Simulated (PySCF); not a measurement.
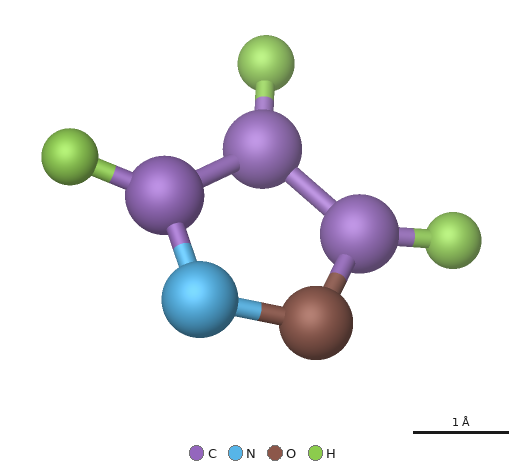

Starting structure of C3H3NO. A ball-and-stick model, seen at a tilt.

The start comes from GFN2-xTB. Its atoms were then displaced at random by about 0.01 Å.

These are results of PySCF 2.14.0, density-fitted response routines, PBE0-D3(BJ)/def2-SVP geometry optimisation, gas phase, not measurements.

```xyz
8

C     0.0353    0.7536    0.0060
C     1.0791   -0.1498    0.0340
N     0.6192   -1.3715    0.0040
O    -0.6741   -1.3015   -0.0409
C    -1.0877   -0.0310   -0.0540
H     0.0573    1.8518    0.0071
H     2.1470    0.0452    0.0771
H    -2.1210    0.1842   -0.0858
```

Q: Predict the outcome.

A: The energy falls by 14.2 kJ/mol in 6 geometry steps. The largest move after the best rigid fit is that of N3, 0.038 Å. By element the largest moves are N 0.038 Å, C 0.033 Å, H 0.033 Å, O 0.030 Å. Near-neighbour distances that change, for instance: N3–O4 1.296 → 1.362 Å, C1–C2 1.381 → 1.421 Å, C5–H8 1.056 → 1.088 Å, C1–H6 1.098 → 1.086 Å. Among the angles between lasting bonds that change: O4–C5–H8 119.8° → 116.2°, C1–C5–O4 106.9° → 110.0°, C5–C1–H6 126.0° → 128.5°. Cost: 12 s on 1 thread of Arm Neoverse V2, with other jobs on the host.

Final geometry:

```xyz
8

C     0.0196    0.7824    0.0001
C     1.0879   -0.1546    0.0337
N     0.6537   -1.3873    0.0079
O    -0.7043   -1.3012   -0.0436
C    -1.0772   -0.0225   -0.0490
H     0.0626    1.8676    0.0108
H     2.1612    0.0303    0.0767
H    -2.1484    0.1662   -0.0891
```
